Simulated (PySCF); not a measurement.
# C2H3F2O: geometry relaxation

C2H3F2O, multiplicity 2, SMILES [O]CC(F)F, computed with PBE0-D3(BJ)/def2-SVP geometry optimisation, gas phase (PySCF 2.14.0).

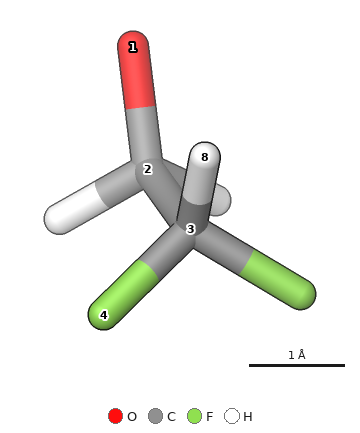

The starting structure (stick view, seen at an oblique angle; atoms are numbered from 1 in the order of the input). Bond lengths as drawn: C–C 1.55 Å, C–F 1.35 Å, C–H 1.10 to 1.12 Å and C–O 1.30 Å.

The input:
```
{"job": {"xc": "PBE0", "basis": "def2-SVP", "d3": "d3bj", "grid": 1, "kind": "geom"}, "charge": 0, "multiplicity": 2}
O      0.915041    -1.387730     0.192024
C      0.123113    -0.556327    -0.415895
C     -0.527129     0.545023     0.460832
F     -0.181334     1.771795     0.002635
F     -1.876974     0.477665     0.371952
H      0.638392    -0.061948    -1.280744
H     -0.690056    -1.098248    -0.966205
H     -0.238121     0.467147     1.518315
```

The first line tells a small driver script what to run in PySCF; the rest is the geometry in Å.

Hardware: 1 CPU thread, shared host.

Launch command:
```bash
OMP_NUM_THREADS=1 python <driver script> task.json out
```

Log:
```
step   0  E = -352.21604195  max force = 0.026887
step   1  E = -352.21783078  max force = 0.006771
step   2  E = -352.21881542  max force = 0.005226
step   3  E = -352.21995641  max force = 0.007695
step   4  E = -352.22008105  max force = 0.009694
step   5  E = -352.22098540  max force = 0.004018
step   6  E = -352.22099707  max force = 0.006696
step   7  E = -352.22111109  max force = 0.001875
step   8  E = -352.22110821  max force = 0.001304
step   9  E = -352.22112084  max force = 0.000448
optimisation converged
```

Trajectory as extended XYZ (Å, eV, eV/Å), 10 frames, from step=0 to step=9:
```
8
Properties=species:S:1:pos:R:3:forces:R:3 step=0 energy=-9584.28668
O     0.9150   -1.3877    0.1920    1.0124  -1.0845   0.6965
C     0.1231   -0.5563   -0.4159   -1.1936   1.3826  -0.5013
C    -0.5271    0.5450    0.4608   -0.2707   0.1774  -0.6045
F    -0.1813    1.7718    0.0026    0.1667  -0.1219   0.0466
F    -1.8770    0.4777    0.3720    0.0778  -0.1851   0.0419
H     0.6384   -0.0619   -1.2807    0.0816   0.0304   0.0872
H    -0.6901   -1.0982   -0.9662   -0.0220  -0.0485   0.1144
H    -0.2381    0.4672    1.5183    0.1479  -0.1504   0.1192
8
Properties=species:S:1:pos:R:3:forces:R:3 step=1 energy=-9584.33536
O     1.3058   -0.9428    0.1951    0.0047  -0.0218   0.0491
C     0.4320   -0.0959   -0.3752   -0.0039  -0.3482  -0.2129
C    -0.8637    0.1346    0.3965    0.1177   0.0935   0.3248
F    -1.1162    1.4581    0.4646   -0.1406   0.0690  -0.0087
F    -1.9125   -0.4602   -0.2109    0.1118   0.0418  -0.0393
H     0.9297    0.8618   -0.6397   -0.0732   0.1171   0.0881
H     0.1573   -0.5237   -1.3667    0.0172   0.0047  -0.1263
H    -0.7710   -0.2739    1.4218   -0.0337   0.0438  -0.0748
8
Properties=species:S:1:pos:R:3:forces:R:3 step=2 energy=-9584.36215
O     1.2624   -1.0272    0.0851   -0.0979   0.0938  -0.0488
C     0.3903   -0.1382   -0.4339    0.1169   0.0092   0.0902
C    -0.8190    0.1756    0.4437   -0.0054  -0.2688   0.0515
F    -1.1459    1.4816    0.3698    0.0259   0.0164  -0.0753
F    -1.8833   -0.5416    0.0215   -0.0637   0.0069   0.0225
H     0.9223    0.8112   -0.6718    0.0620  -0.0164   0.0150
H     0.0461   -0.5096   -1.4250   -0.0487   0.0647  -0.0515
H    -0.6095   -0.0978    1.4943    0.0108   0.0942  -0.0035
8
Properties=species:S:1:pos:R:3:forces:R:3 step=3 energy=-9584.39320
O     1.2328   -1.0702   -0.0359   -0.3068   0.3134  -0.0985
C     0.3645   -0.1236   -0.4749    0.3114   0.1175   0.2128
C    -0.7992    0.1612    0.4679   -0.0877  -0.3957  -0.1427
F    -1.3201    1.3882    0.2510    0.1648  -0.0544  -0.0799
F    -1.7740   -0.7442    0.2389   -0.1053  -0.0412   0.0872
H     0.9305    0.8335   -0.5830    0.0997  -0.1266  -0.0708
H     0.0072   -0.3624   -1.5010   -0.0855   0.0908   0.0483
H    -0.4769    0.0701    1.5195    0.0095   0.0962   0.0437
8
Properties=species:S:1:pos:R:3:forces:R:3 step=4 energy=-9584.39659
O     1.1243   -1.1654   -0.2131   -0.2971   0.2814  -0.1979
C     0.3075   -0.1313   -0.5403    0.4985   0.1103   0.2809
C    -0.7491    0.1597    0.5112   -0.3635  -0.0289  -0.3414
F    -1.4705    1.2462    0.1368    0.2148  -0.1042   0.0624
F    -1.5951   -0.8835    0.5982   -0.0399  -0.0474   0.0779
H     0.9724    0.7705   -0.5432   -0.0141  -0.1172  -0.1873
H    -0.1239   -0.1842   -1.5672   -0.0112  -0.0865   0.1926
H    -0.3006    0.3432    1.4995    0.0126  -0.0076   0.1128
8
Properties=species:S:1:pos:R:3:forces:R:3 step=5 energy=-9584.42120
O     1.1367   -1.1708   -0.1388   -0.0451   0.0347  -0.0912
C     0.3214   -0.1649   -0.5146   -0.0651   0.0452   0.1421
C    -0.7490    0.1912    0.5089   -0.0540   0.0807  -0.2066
F    -1.3245    1.3642    0.1539    0.0249  -0.0397   0.0088
F    -1.7100   -0.7527    0.5227    0.0656  -0.0203   0.0166
H     0.9628    0.7385   -0.6581   -0.0002  -0.0677  -0.0356
H    -0.1464   -0.3359   -1.5137    0.0561  -0.0073   0.1054
H    -0.3279    0.2880    1.5232    0.0179  -0.0257   0.0606
8
Properties=species:S:1:pos:R:3:forces:R:3 step=6 energy=-9584.42152
O     1.1272   -1.1761   -0.1214    0.0052  -0.0264   0.0654
C     0.3145   -0.1771   -0.5095   -0.0794   0.1393  -0.0648
C    -0.7356    0.2329    0.5092    0.0746  -0.3443   0.2013
F    -1.3763    1.3432    0.0956    0.0294   0.0652  -0.0757
F    -1.6435   -0.7593    0.6286   -0.0480   0.0323  -0.0218
H     0.9505    0.7051   -0.7484    0.0366   0.0353  -0.0365
H    -0.1851   -0.4174   -1.4748   -0.0032   0.0095  -0.0313
H    -0.2899    0.4058    1.5063   -0.0151   0.0891  -0.0366
8
Properties=species:S:1:pos:R:3:forces:R:3 step=7 energy=-9584.42462
O     1.1144   -1.1961   -0.1062    0.0312  -0.0599   0.0374
C     0.3134   -0.1917   -0.5028    0.0048   0.0964  -0.0307
C    -0.7346    0.2347    0.5095   -0.0330  -0.0333  -0.0323
F    -1.3425    1.3587    0.0682    0.0125   0.0036   0.0006
F    -1.6697   -0.7289    0.6236   -0.0135  -0.0188   0.0176
H     0.9626    0.6837   -0.7405   -0.0014  -0.0005  -0.0046
H    -0.1817   -0.4235   -1.4733   -0.0098   0.0008   0.0042
H    -0.2999    0.4220    1.5070    0.0092   0.0116   0.0078
8
Properties=species:S:1:pos:R:3:forces:R:3 step=8 energy=-9584.42454
O     1.1644   -1.1407   -0.1022   -0.0351   0.0452  -0.0044
C     0.3419   -0.1442   -0.4877    0.0670  -0.0251   0.0129
C    -0.7644    0.1894    0.4960   -0.0200   0.0106  -0.0522
F    -1.4033    1.3048    0.0746    0.0036  -0.0115   0.0103
F    -1.6578   -0.8183    0.5310   -0.0133  -0.0043   0.0233
H     0.9629    0.7665   -0.6563    0.0011  -0.0185  -0.0120
H    -0.1028   -0.3543   -1.4872   -0.0027   0.0098   0.0084
H    -0.3790    0.3558    1.5173   -0.0007  -0.0061   0.0137
8
Properties=species:S:1:pos:R:3:forces:R:3 step=9 energy=-9584.42488
O     1.1600   -1.1484   -0.0721   -0.0205   0.0174   0.0077
C     0.3443   -0.1572   -0.4805    0.0230  -0.0018  -0.0126
C    -0.7660    0.2034    0.4900   -0.0025  -0.0081  -0.0092
F    -1.3997    1.3098    0.0394    0.0028  -0.0080  -0.0003
F    -1.6630   -0.8005    0.5476    0.0006   0.0037   0.0051
H     0.9700    0.7458   -0.6713   -0.0041  -0.0042  -0.0008
H    -0.0993   -0.3866   -1.4765    0.0026   0.0000   0.0062
H    -0.3845    0.3927    1.5090   -0.0020   0.0010   0.0038
```

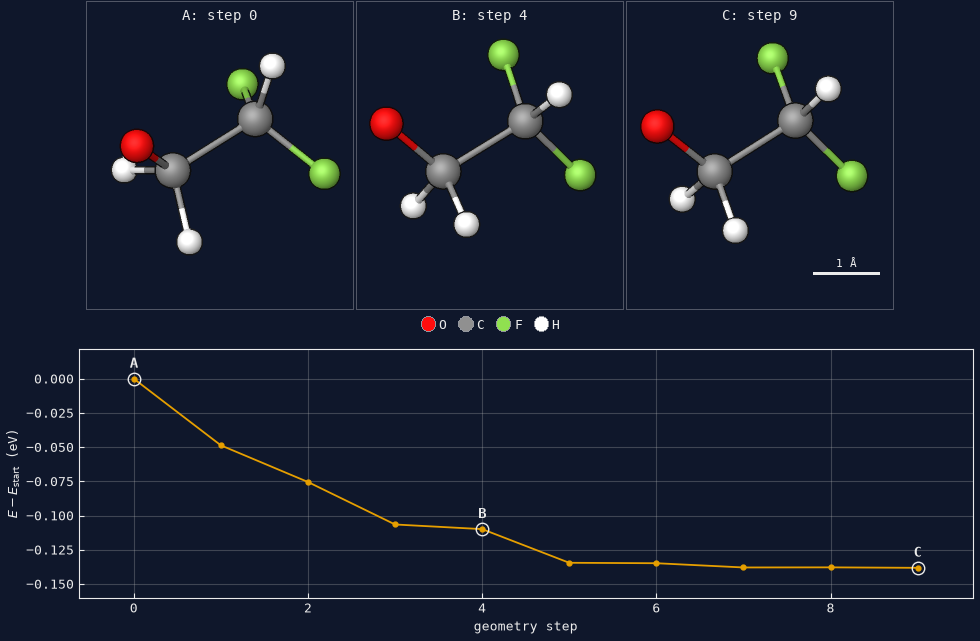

Frames of the relaxation (ball-and-stick view, seen at a tilt) above the curves, on which the letters mark them (steps are counted from 0).

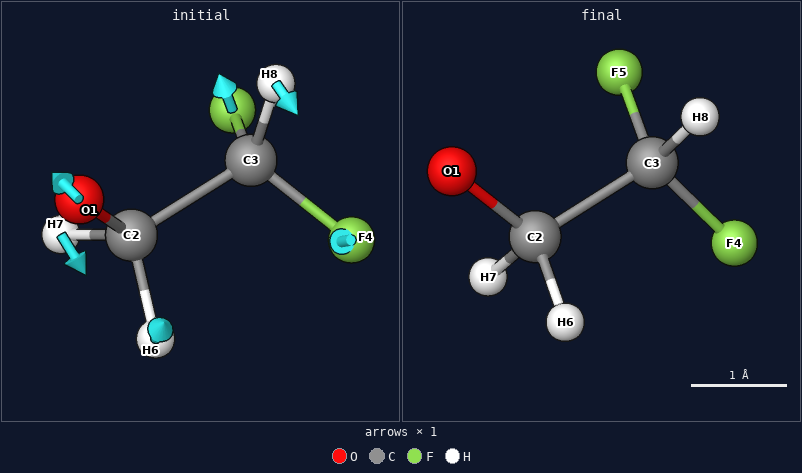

Before (left) and after (right) the relaxation, at one scale (ball-and-stick view, seen at a tilt). The teal arrows give the displacements, at true length. Over 9 geometry steps the energy falls by 0.138 eV. The largest force component goes from 1.4 to 0.023 eV/Å. O1 moves most after the best rigid fit: 0.57 Å. By element the largest moves are O 0.57 Å, H 0.56 Å, F 0.54 Å, C 0.04 Å. Among the contacts that change: O1–C2 1.299 → 1.347 Å, C2–C3 1.551 → 1.518 Å, C2–H6 1.122 → 1.115 Å, C3–H8 1.099 → 1.104 Å. Among the angles that change: H6–C2–H7 99.7° → 103.7°, O1–C2–H6 111.3° → 107.9°, F4–C3–F5 106.1° → 108.2°. (Atoms are counted from 1 in the order of the input.)

Summary:

| quantity | value |
| --- | --- |
| outcome | converged |
| total energy | −352.221121 hartree |
| ⟨S²⟩ | 0.753 |
| dipole moment | 1.56 D |
| point group | C1 |
| wall time | 75 s |
| peak memory | 0.44 GiB |

Hardware used: one thread of Arm Neoverse N1. The machine was shared with other jobs.
